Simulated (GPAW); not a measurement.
## Ballistic transport through ethene-1,2-dithiol between two Cu chains, from relaxation to T(E)

Aim: the conductance of ethene-1,2-dithiol between two Cu chains after relaxation, and whether geometry, basis or functional moves it most.

Main program and level: GPAW 26.7.0; GPAW LCAO, PAW setups; relaxation of the junction within the symmetry of its start, lead ends held, in the first sound run; inputs show where later runs differ.

**1. The starting structure**

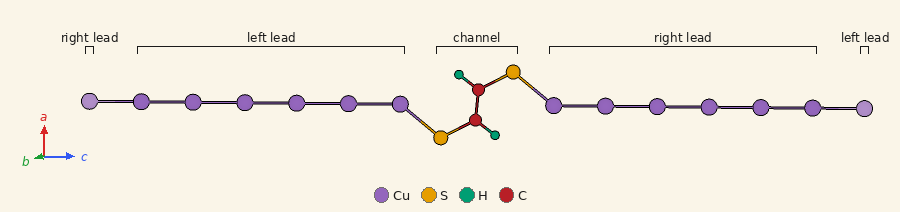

The cell as given, from the side, with the c axis across the page (copper purple, sulfur orange, hydrogen teal, carbon red). Some periodic images of atoms are drawn too.

The cell holds 18 atoms: 12 Cu, 2 S, 2 H and 2 C. Cell: a = 9.404 Å, b = 9.000 Å, c = 32.112 Å, α = 90.0°, β = 90.0°, γ = 90.0°. Regions: left lead, 6 atoms (6 Cu); channel, 6 atoms (2 S, 2 H and 2 C); right lead, 6 atoms (6 Cu). Vacuum lies along a and b. The structure is stacked along c, and the current runs across the ab planes.

**2. Relaxation**

Transmission follows bond lengths closely, so the atoms between the held lead ends are relaxed first, within whatever symmetry the start has.

run.py reads:

```python
import json
from ase import Atoms
from ase.constraints import FixAtoms
from ase.optimize import BFGS
from gpaw import GPAW, FermiDirac

device = Atoms(
    ['Cu', 'Cu', 'Cu', 'Cu', 'Cu', 'Cu', 'S', 'H', 'C', 'C', 'H', 'S', 'Cu', 'Cu', 'Cu', 'Cu', 'Cu', 'Cu'],
    positions=[
        [4.70177, 4.50000, 1.15000],
        [4.70177, 4.50000, 3.45000],
        [4.70177, 4.50000, 5.75000],
        [4.70177, 4.50000, 8.05000],
        [4.70177, 4.50000, 10.35000],
        [4.70177, 4.50000, 12.65000],
        [3.25000, 4.50000, 14.44680],
        [6.02055, 4.50000, 15.25483],
        [4.03562, 4.50000, 15.98914],
        [5.36792, 4.50000, 16.12263],
        [3.38298, 4.50000, 16.85695],
        [6.15353, 4.50000, 17.66498],
        [4.70177, 4.50000, 19.46178],
        [4.70177, 4.50000, 21.76178],
        [4.70177, 4.50000, 24.06178],
        [4.70177, 4.50000, 26.36178],
        [4.70177, 4.50000, 28.66178],
        [4.70177, 4.50000, 30.96178]],
    cell=[[9.40353, 0.0, 0.0], [0.0, 9.0, 0.0], [0.0, 0.0, 32.11178]],
    pbc=True)

device.set_constraint(FixAtoms([0, 1, 2, 3, 4, 13, 14, 15, 16, 17]))
device.calc = GPAW(mode='lcao', basis='dzp', xc='PBE', h=0.18,
                   kpts={'size': (1, 1, 3), 'gamma': True},
                   symmetry={'tolerance': 1e-3, 'extra_ids': [1, 1, 1, 1, 1, 0, 0, 0, 0, 0, 0, 0, 0, 1, 1, 1, 1, 1]},
                   occupations=FermiDirac(0.1), maxiter=250,
                   mixer=dict(beta=0.1, nmaxold=8, weight=100.0),
                   convergence=dict(density=0.0001), txt='relax.txt')
path = []
opt = BFGS(device, maxstep=0.15)
opt.attach(lambda: path.append((device.get_potential_energy(), device.positions.tolist(), device.get_forces().tolist())))
relaxed = bool(opt.run(fmax=0.05, steps=50))
json.dump(dict(relaxed=relaxed, path=path, positions=device.positions.tolist(), moments=device.get_magnetic_moments().tolist(),
               forces=device.get_forces(apply_constraint=False).tolist()), open('result.json', 'w'))
```

Run with:

```bash
$ OMP_NUM_THREADS=1 OPENBLAS_NUM_THREADS=1 python run.py
```

Output:

```text
Step          Energy          fmax
BFGS:    0      -45.991727        2.670943
BFGS:    1      -46.143466        0.910912
BFGS:    2      -46.200748        0.704470
BFGS:    3      -46.249866        0.541610
BFGS:    4      -46.265337        0.450108
BFGS:    5      -46.277754        0.324502
BFGS:    6      -46.291499        0.270649
BFGS:    7      -46.298509        0.256515
BFGS:    8      -46.305631        0.195796
BFGS:    9      -46.311306        0.195085
BFGS:   10      -46.314372        0.140675
BFGS:   11      -46.316868        0.123363
BFGS:   12      -46.318329        0.112114
BFGS:   13      -46.321068        0.206672
BFGS:   14      -46.323411        0.168020
BFGS:   15      -46.326293        0.136052
BFGS:   16      -46.327330        0.131027
BFGS:   17      -46.329580        0.166712
BFGS:   18      -46.333338        0.334709
BFGS:   19      -46.339334        0.554465
BFGS:   20      -46.350469        0.574442
BFGS:   21      -46.361895        0.552948
BFGS:   22      -46.378437        0.463511
BFGS:   23      -46.402802        0.555747
BFGS:   24      -46.411308        0.408585
BFGS:   25      -46.421405        0.027915
```

The job ended after 10 min (1 thread of Arm Neoverse V2, shared host; peak memory 1.4 GiB).

Relaxation path (22 of 26):

| step | energy less that of the first step (eV) | largest force (eV/Å) |
| --- | --- | --- |
| 1 | 0.0000 | 2.6709 |
| 2 | -0.1514 | 0.9109 |
| 3 | -0.2096 | 0.7045 |
| 5 | -0.2767 | 0.4501 |
| 6 | -0.2892 | 0.3245 |
| 7 | -0.3029 | 0.2706 |
| 8 | -0.3095 | 0.2565 |
| 9 | -0.3165 | 0.1958 |
| 11 | -0.3253 | 0.1407 |
| 12 | -0.3276 | 0.1234 |
| 13 | -0.3297 | 0.1121 |
| 14 | -0.3326 | 0.2067 |
| 15 | -0.3348 | 0.1680 |
| 16 | -0.3378 | 0.1361 |
| 18 | -0.3410 | 0.1667 |
| 19 | -0.3450 | 0.3347 |
| 20 | -0.3524 | 0.5545 |
| 21 | -0.3668 | 0.5744 |
| 22 | -0.3857 | 0.5529 |
| 24 | -0.4300 | 0.5557 |
| 25 | -0.4379 | 0.4086 |
| 26 | -0.4483 | 0.0279 |

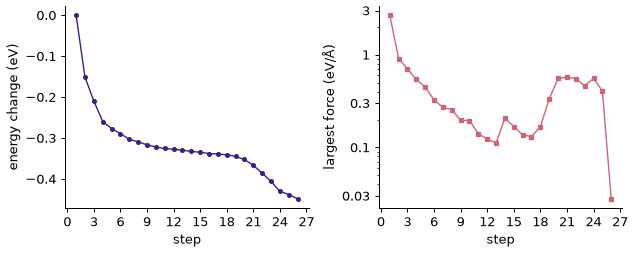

Energy and largest force along the relaxation.

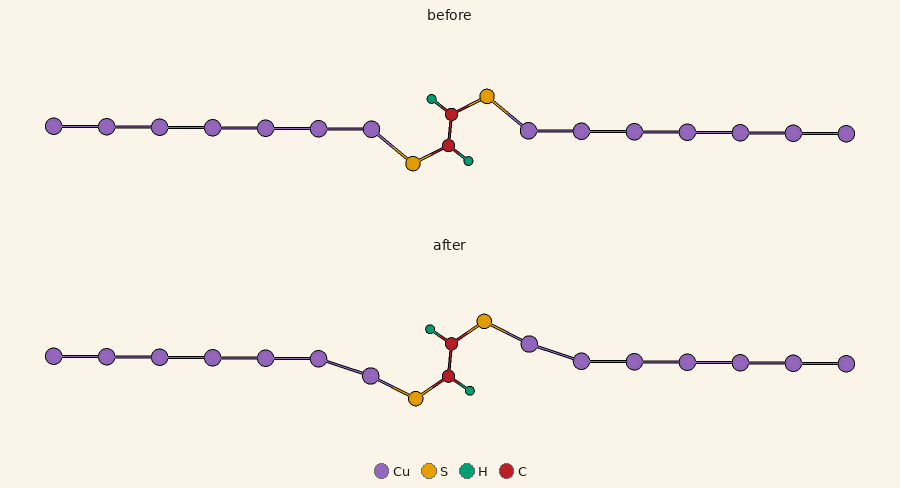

Before and after, at one scale.

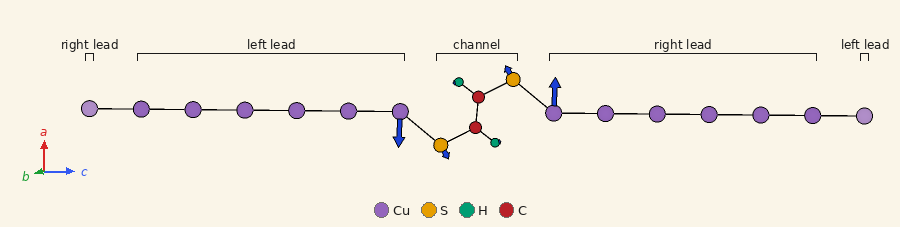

Displacements in the relaxation, exaggerated; the longest in the cell stands for 0.71 Å. Some periodic images of atoms are drawn too.

The atoms that moved most (Å):

```
atom      dx     dy      dz  length
Cu13   0.714  0.000   0.036   0.715
 Cu6  -0.714  0.000  -0.036   0.715
  S7  -0.214  0.000   0.122   0.246
 S12   0.214  0.000  -0.122   0.246
 H11   0.011  0.000   0.062   0.063
  H8  -0.011  0.000  -0.062   0.063
 C10   0.028  0.000  -0.001   0.028
  C9  -0.028  0.000   0.001   0.028
```

The relaxation lowered the energy of the cell by 0.448 eV (energies extrapolated to zero smearing; the optimiser's log prints free energies). The largest force left on a free atom is 0.028 eV/Å.

**3. GPAW, dzp**

The script solves lead and junction separately, takes H and S in the orbital basis, and joins semi-infinite leads through their self-energies; the dzp basis is the working standard.

This step: GPAW LCAO, PAW setups; Landauer transmission from Green's functions with principal layers (ASE), zero bias (GPAW 26.7.0).

run.py reads:

```python
import json
import numpy as np
from ase import Atoms
from ase.transport.calculators import TransportCalculator
from gpaw import GPAW, FermiDirac
from gpaw.lcao.tools import get_lcao_hamiltonian
from scipy.linalg import eigh

# The junction with lead layers at both ends, along the third cell vector
device = Atoms(
    ['Cu', 'Cu', 'Cu', 'Cu', 'Cu', 'Cu', 'S', 'H', 'C', 'C', 'H', 'S', 'Cu', 'Cu', 'Cu', 'Cu', 'Cu', 'Cu'],
    positions=[
        [4.70177, 4.50000, 1.15000],
        [4.70177, 4.50000, 3.45000],
        [4.70177, 4.50000, 5.75000],
        [4.70177, 4.50000, 8.05000],
        [4.70177, 4.50000, 10.35000],
        [3.98772, 4.50000, 12.61376],
        [3.03629, 4.50000, 14.56924],
        [6.00910, 4.50000, 15.19257],
        [4.00737, 4.50000, 15.98982],
        [5.39617, 4.50000, 16.12195],
        [3.39443, 4.50000, 16.91921],
        [6.36724, 4.50000, 17.54254],
        [5.41582, 4.50000, 19.49802],
        [4.70177, 4.50000, 21.76178],
        [4.70177, 4.50000, 24.06178],
        [4.70177, 4.50000, 26.36178],
        [4.70177, 4.50000, 28.66178],
        [4.70177, 4.50000, 30.96178]],
    cell=[[9.40353, 0.0, 0.0], [0.0, 9.0, 0.0], [0.0, 0.0, 32.11178]],
    pbc=True)

# One principal layer of the lead: the first 3 atoms of the device
lead = Atoms(
    ['Cu', 'Cu', 'Cu'],
    positions=[
        [4.70177, 4.50000, 1.15000],
        [4.70177, 4.50000, 3.45000],
        [4.70177, 4.50000, 5.75000]],
    cell=[[9.40353, 0.0, 0.0], [0.0, 9.0, 0.0], [0.0, 0.0, 6.9]],
    pbc=True)

settings = dict(mode='lcao', basis='dzp', xc='PBE', h=0.2,
                occupations=FermiDirac(0.1), maxiter=250,
                mixer=dict(beta=0.1, nmaxold=8, weight=100.0),
                convergence=dict(density=0.0001))
energies = np.arange(-2, 2 + 1e-9, 0.025)
eta = 0.0001
n1, n2 = 1, 1
# k and -k transmit alike, so half of the mesh across the current serves
mesh = [(i, j) for i in range(n1) for j in range(n2) if (i, j) <= (-i % n1, -j % n2)]
weights = np.array([1 if (i, j) == (-i % n1, -j % n2) else 2 for i, j in mesh]) / (n1 * n2)

# [... helper functions left out ...]
fermi_lead = ground_state(lead, (1, 1, 16), 'lead.txt')
fermi_device = ground_state(device, (1, 1, 3), 'device.txt')
# [... loop over the mesh left out, but for ...]
        # Shift the lead onto the potential of the device's first layer
        shift = ((H[:, 0, 0] - H0[:, 0, 0]) / S0[0, 0]).real.mean()
# [...]
kT = 8.617333e-5 * 300
bias = [0.1, 0.2, 0.5, 1.0, 1.5, 2.0]
# [... integrals and printing left out ...]
```

Output:

```text
basis functions: device 242, principal layer 45
Fermi level: lead -3.7165 eV, device -3.5979 eV; lead shifted by -0.0108 eV
largest coupling past the next layer 4.59e-05 eV, largest misfit of the first layer 0.042 eV
  E-E_F (eV)   T (one spin)  [channel counts left out]
    -2.000    2.0034e-03
    -1.975    1.5641e-03
    -1.950    1.1843e-03
    -1.925    8.5730e-04
    -1.900    5.7916e-04
    -1.875    3.4863e-04
    -1.850    1.6830e-04
    -1.825    4.6328e-05
    -1.800    8.0829e-08
    -1.775    6.3632e-05
    -1.750    3.0887e-04
    -1.725    8.1037e-02
    -1.700    3.9711e-01
    -1.675    8.4852e-01
    -1.650    1.0878e+00
    -1.625    1.1765e+00
[...]
1.825    7.1968e-03
     1.850    7.2799e-03
     1.875    7.3638e-03
     1.900    7.4485e-03
     1.925    7.5339e-03
     1.950    7.6200e-03
     1.975    7.7068e-03
     2.000    7.7943e-03
conductance at 300 K: 0.004229 G0 a cell; thermopower 19.97 uV/K
current from the zero-bias T(E) at 0.1 V: 0.033679 uA
current from the zero-bias T(E) at 0.2 V: 0.077495 uA
current from the zero-bias T(E) at 0.5 V: 0.64287 uA
current from the zero-bias T(E) at 1.0 V: 2.3381 uA
current from the zero-bias T(E) at 1.5 V: 5.9233 uA
current from the zero-bias T(E) at 2.0 V: 9.1558 uA
```

Elapsed: 46 s, on 1 thread; peak memory 1.1 GiB.

This step gave:

* conductance: 0.004229 G₀
* largest coupling past the next principal layer: 4.59e-5 eV
* largest misfit of the first principal layer: 0.04188 eV
* shift that aligns the lead: -0.01082 eV
* basis functions of the junction: 242
* basis functions of a principal layer: 45
* transmission at the Fermi level (one spin): 0.004075

One spin. Transmission, zone mean against energy, zero at the Fermi level:

```csv
energy (eV),"transmission, zone mean"
-2.000,0.00200
-1.800,8.1e-8
-1.625,1.18
-1.600,1.17
-1.400,1.08
-1.225,0.981
-1.200,0.543
-1.175,0.647
-1.000,0.175
-0.800,0.167
-0.600,0.235
-0.575,0.280
-0.400,0.0809
-0.200,0.0699
0.000,0.00408
0.200,0.00428
0.400,0.00437
0.600,0.00450
0.800,0.00472
1.000,0.00501
1.200,0.00542
1.400,0.00591
1.600,0.00648
1.800,0.00711
2.000,0.00779
```

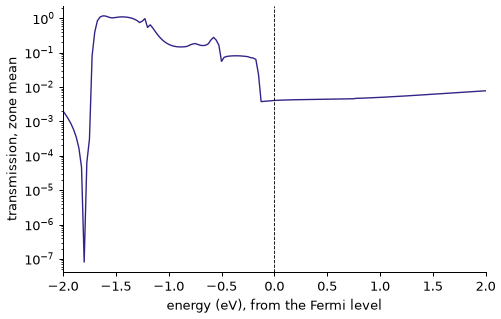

Transmission, zone mean against energy.

Not self-consistent under bias; the bias window is split evenly. Table of current through one cell, from the zero-bias transmission by bias:

| bias (V) | current through one cell, from the zero-bias transmission (μA) |
| --- | --- |
| 0.100 | 0.0337 |
| 0.200 | 0.0775 |
| 0.500 | 0.643 |
| 1.000 | 2.34 |
| 1.500 | 5.92 |
| 2.000 | 9.16 |

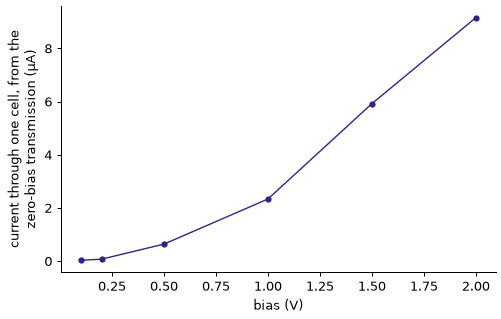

Current through one cell, from the zero-bias transmission against bias.

Table of transmission of the three most open eigenchannels by energy, zero at the Fermi level:

```
energy (eV)  channel 1  channel 2  channel 3
    -2.0000    0.00200          0          0
    -1.7500     3.1e-4     1.4e-7     8.1e-8
    -1.5000      0.894      0.136     0.0299
    -1.2500      0.607      0.205     0.0111
    -1.0000      0.119     0.0335     0.0191
    -0.7500      0.167    0.00870    0.00682
    -0.5000     0.0480    0.00401    0.00324
    -0.2500     0.0714    0.00376    0.00119
     0.0000    0.00408    2.1e-12          0
     0.2500    0.00431          0          0
     0.5000    0.00443          0          0
     0.7500    0.00457          0          0
     1.0000    0.00501          0          0
     1.2500    0.00553          0          0
     1.5000    0.00619          0          0
     1.7500    0.00695          0          0
     2.0000    0.00779          0          0
```

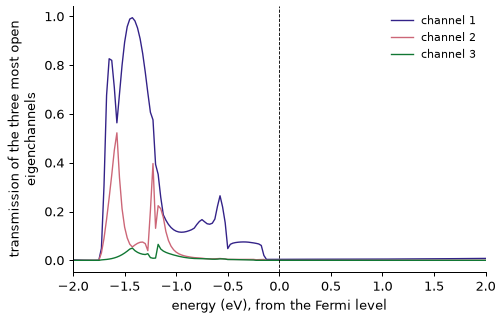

Transmission of the three most open eigenchannels against energy.

Couplings past the next layer reach 4.6e-5 eV, small enough to drop; the matrix elements of the cell's first layer differ from the bulk lead's by up to 0.042 eV. That layer keeps its own values in the calculation, and only beyond it is the lead taken as perfect. The Fermi levels of lead and junction count from different zeros of potential, one for each periodic cell; with both set to zero, the small remaining shift is what aligns them. By hand: G = 0.004229 × 77.48 μS = 0.328 μS, a resistance of 3052 kΩ; at 0.1 V a linear junction would pass 0.0328 μA, and the integral over the bias window gives 0.0337 μA.

**4. GPAW, szp: basis = "szp(dzp)"**

The second zeta is dropped, the polarisation orbitals stay.

Edit run.py of step 3 so:

```diff
@@ -43,3 +43,3 @@
 
-settings = dict(mode='lcao', basis='dzp', xc='PBE', h=0.2,
+settings = dict(mode='lcao', basis='szp(dzp)', xc='PBE', h=0.2,
                 occupations=FermiDirac(0.1), maxiter=250,
```

Output:

```text
basis functions: device 152, principal layer 27
Fermi level: lead -3.7548 eV, device -3.7305 eV; lead shifted by -0.0029 eV
largest coupling past the next layer 4.61e-05 eV, largest misfit of the first layer 0.042 eV
  E-E_F (eV)   T (one spin)  [channel counts left out]
    -2.000    1.8979e-03
    -1.975    1.4334e-03
    -1.950    1.0454e-03
    -1.925    7.2391e-04
    -1.900    4.6213e-04
    -1.875    2.5650e-04
    -1.850    1.0718e-04
    -1.825    1.9152e-05
    -1.800    4.4632e-06
    -1.775    8.6458e-05
    -1.750    3.0756e-04
    -1.725    5.6004e-02
    -1.700    1.9567e-01
    -1.675    4.3259e-01
    -1.650    7.4357e-01
    -1.625    9.9627e-01
[...]
1.825    6.0967e-03
     1.850    6.1719e-03
     1.875    6.2480e-03
     1.900    6.3249e-03
     1.925    6.4026e-03
     1.950    6.4812e-03
     1.975    6.5606e-03
     2.000    6.6408e-03
conductance at 300 K: 0.003696 G0 a cell; thermopower 79.25 uV/K
current from the zero-bias T(E) at 0.1 V: 0.031889 uA
current from the zero-bias T(E) at 0.2 V: 0.096005 uA
current from the zero-bias T(E) at 0.5 V: 1.0179 uA
current from the zero-bias T(E) at 1.0 V: 3.1136 uA
current from the zero-bias T(E) at 1.5 V: 6.7435 uA
current from the zero-bias T(E) at 2.0 V: 10.26 uA
```

It took 43 s on 1 thread; peak memory 1.1 GiB.

Numbers from this step:

```
conductance                                    : 0.003696 G₀
largest coupling past the next principal layer : 4.61e-5 eV
largest misfit of the first principal layer    : 0.04249 eV
shift that aligns the lead                     : -0.002905 eV
basis functions of the junction                : 152
basis functions of a principal layer           : 27
transmission at the Fermi level (one spin)     : 0.003108
```

One spin. Transmission, zone mean against energy, zero at the Fermi level:

| energy (eV) | transmission, zone mean |
| --- | --- |
| -2.000 | 0.00190 |
| -1.800 | 4.5e-6 |
| -1.600 | 1.12 |
| -1.575 | 1.14 |
| -1.400 | 1.08 |
| -1.200 | 0.842 |
| -1.150 | 0.617 |
| -1.000 | 0.224 |
| -0.800 | 0.157 |
| -0.600 | 0.182 |
| -0.550 | 0.254 |
| -0.400 | 0.0930 |
| -0.250 | 0.115 |
| -0.200 | 0.108 |
| 0.000 | 0.00311 |
| 0.200 | 0.00329 |
| 0.400 | 0.00344 |
| 0.600 | 0.00362 |
| 0.800 | 0.00386 |
| 1.000 | 0.00416 |
| 1.200 | 0.00452 |
| 1.400 | 0.00496 |
| 1.600 | 0.00546 |
| 1.800 | 0.00602 |
| 2.000 | 0.00664 |

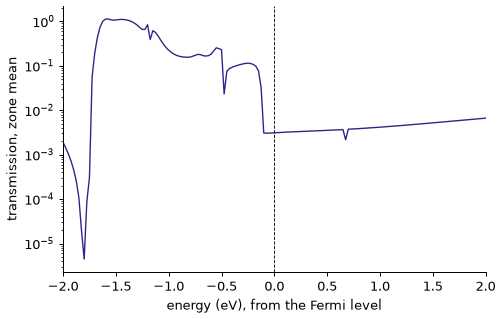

Transmission, zone mean, plotted against energy.

Not self-consistent under bias; the bias window is split evenly. Current through one cell, from the zero-bias transmission against bias:

```csv
bias (V),"current through one cell, from the zero-bias transmission (μA)"
0.100,0.0319
0.200,0.0960
0.500,1.02
1.000,3.11
1.500,6.74
2.000,10.3
```

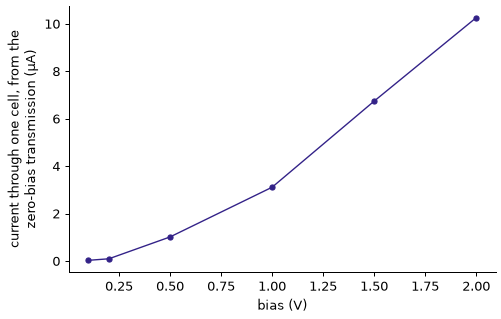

Current through one cell, from the zero-bias transmission, plotted against bias.

The transmission of the three most open eigenchannels by energy, zero at the Fermi level:

```
energy (eV)  channel 1  channel 2  channel 3
     -2.000    0.00190          0          0
     -1.800     4.5e-6    3.7e-10    3.0e-11
     -1.600      0.756      0.353     0.0114
     -1.400      0.982     0.0531     0.0467
     -1.200      0.514      0.319    0.00870
     -1.000      0.126     0.0635     0.0330
     -0.800      0.132     0.0128     0.0104
     -0.600      0.167    0.00866    0.00472
     -0.400     0.0854    0.00387    0.00324
     -0.200      0.106    0.00222     1.4e-5
      0.000    0.00311    2.8e-11          0
      0.200    0.00329          0          0
      0.400    0.00344          0          0
      0.600    0.00362          0          0
      0.800    0.00386          0          0
      1.000    0.00416          0          0
      1.200    0.00452          0          0
      1.400    0.00496          0          0
      1.600    0.00546          0          0
      1.800    0.00602          0          0
      2.000    0.00664          0          0
```

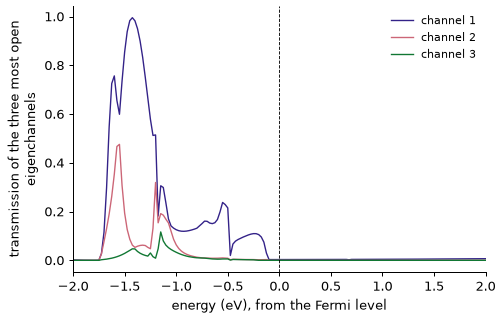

Transmission of the three most open eigenchannels against energy.

The conductance, 0.00370 G₀, lies 13 % below that of the dzp run.

**5. Minimal basis**

One function for each valence shell of the setup, as for a first survey of a large system.

Edit run.py of step 4 so:

```diff
@@ -43,3 +43,3 @@
 
-settings = dict(mode='lcao', basis='szp(dzp)', xc='PBE', h=0.2,
+settings = dict(mode='lcao', basis='sz(dzp)', xc='PBE', h=0.2,
                 occupations=FermiDirac(0.1), maxiter=250,
```

Output:

```text
basis functions: device 90, principal layer 18
Fermi level: lead -3.5535 eV, device -3.5773 eV; lead shifted by -0.0187 eV
largest coupling past the next layer 4.64e-05 eV, largest misfit of the first layer 0.025 eV
  E-E_F (eV)   T (one spin)  [channel counts left out]
    -2.000    1.6376e-03
    -1.975    1.0822e-03
    -1.950    6.4584e-04
[...]
1.975    1.0312e-02
     2.000    1.0528e-02
conductance at 300 K: 0.0037697 G0 a cell; thermopower 67.57 uV/K
current from the zero-bias T(E) at 0.1 V: 0.031875 uA
current from the zero-bias T(E) at 0.2 V: 0.092084 uA
current from the zero-bias T(E) at 0.5 V: 1.006 uA
current from the zero-bias T(E) at 1.0 V: 2.8952 uA
current from the zero-bias T(E) at 1.5 V: 5.1205 uA
current from the zero-bias T(E) at 2.0 V: 7.4352 uA
```

Run time: 35 s. Hardware: 1 thread; peak memory 0.99 GiB.

This step gave:

```
conductance                                    : 0.003770 G₀
largest coupling past the next principal layer : 4.64e-5 eV
largest misfit of the first principal layer    : 0.02535 eV
shift that aligns the lead                     : -0.01871 eV
basis functions of the junction                : 90
basis functions of a principal layer           : 18
transmission at the Fermi level (one spin)     : 0.003297
```

The conductance, 0.00377 G₀, lies 11 % below that of the dzp run.

(Part 1 of 2 ends here.)

[Logs are printed without paths, hosts, clocks, repeated set-up lines and the standing remarks that a program may print on its own settings, such as how far it seeks lower states.]

[Hosts, paths, dates, database ids (printed as entryN), source tags and the programs' standing remarks are cut or masked in the printed files.]
